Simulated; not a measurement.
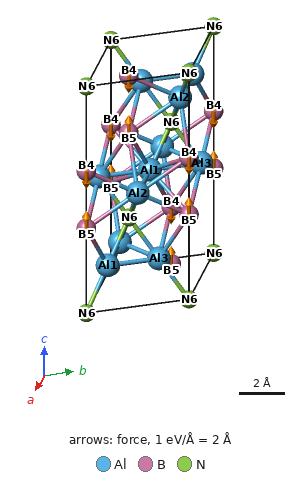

Starting geometry of solid Al₃B₂N (a generated structure, set up in R-3m) (coarse preliminary run) with the computed forces as orange arrows. The picture is a ball-and-stick view of the conventional cell (3 times the calculation's cell), seen from a free direction. Lengths and directions refer to the drawn axes.

All numbers below come from DFT PBE, scalar-relativistic, plane waves, PAW. Set-up: plane-wave cutoff 420 eV; k-point mesh 6 × 6 × 6; occupations gaussian; smearing width 0.1 eV; no spin polarisation; cell and atoms relaxed; force threshold 0.04 eV/Å; at most 70 steps.

**Is this structure relaxed? If not, where do the atoms go?**

It isn't relaxed: the largest force vector, on B atoms, is 0.45 eV/Å. The atoms end up moving mostly along the starting forces (cosine between the two patterns 1.00). The largest moves relative to the cell, 0.12 Å, are those of B4 and B5. B4 goes along −c. Al and N stay in place. The volume changes by −14.9 %, with a = b 4.806 → 5.462 Å (+13.7 %), c 11.351 → 7.476 Å (−34.1 %). Some distances before and after: B4–B5 2.854 → 1.637 Å, Al1–B4 2.735 → 2.299 Å, Al1–N6 2.346 → 2.010 Å, Al1–Al2 2.403 → 2.731 Å. New near contacts form: B4–B5 (2.85 → 1.64 Å). Bond angles that change, for instance: Al1–N6–Al2 118.4° → 94.4°, Al1–N6–Al2 61.6° → 85.6°, Al2–Al1–N6 120.8° → 132.8°. The space group stays R-3m (No. 166). Over 12 accepted moves (14 points after the start) the energy falls by 1253 meV per atom. Largest force component: 0.45 eV/Å at the start, 0.016 eV/Å at the end. Pressure: −2.71 GPa at the start and 0.02 GPa at the end. At 2 points the geometry stayed and the basis and grid were re-selected for the new cell (energy shift of 8.6 meV per atom at most each time).

Run time: the PBE cell relaxation behind this (6 atoms in its input) needed 34 s (wall time) on one thread of Arm Neoverse V2, with a peak memory of 0.34 GiB. Launch command: `dft run input.yaml --threads 1 --pin off --max-ram 2560MiB --backend cpu --events-out ev --progress --plain --runs-dir out`. The host was shared, so the time is rough. The program was a development build.
